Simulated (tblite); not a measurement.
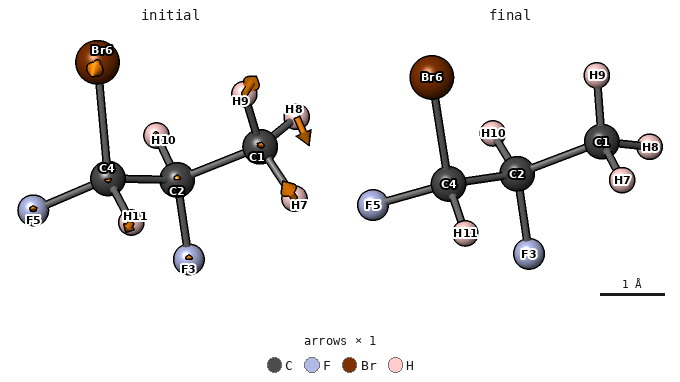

The structure of C3H5BrF2 before (left) and after (right) a relaxation, at one scale. The orange arrows give the displacements, at their true length.

Style: ball-and-stick. Shown from a free direction.

Method: GFN2-xTB geometry optimisation, gas phase (tblite 0.8.0). 

Q: What changed between the two?

A: H9 moves most after the best rigid fit: 0.56 Å. By element the largest moves are H 0.56 Å, Br 0.46 Å, C 0.10 Å, F 0.10 Å. Near-neighbour distances that change, for instance: C4–Br6 1.921 → 1.951 Å, C4–H11 1.121 → 1.096 Å, C4–F5 1.374 → 1.350 Å, C1–H8 1.106 → 1.087 Å. Bond angles that change, for instance: F3–C2–C4 113.5° → 106.1°, C2–C4–H11 105.2° → 111.8°, F5–C4–Br6 112.8° → 107.4°. Among other motions, groups turn about C1–C2 by about 30°. After 65 geometry steps the energy has fallen by 0.366 eV.

Timing: the GFN2-xTB geometry optimisation behind this (11 atoms in its input) needed 0.37 s (wall time) on one thread of Intel Xeon at 2.7 GHz, with a peak memory of 0.18 GiB. The host was shared with other jobs, which can slow a run.
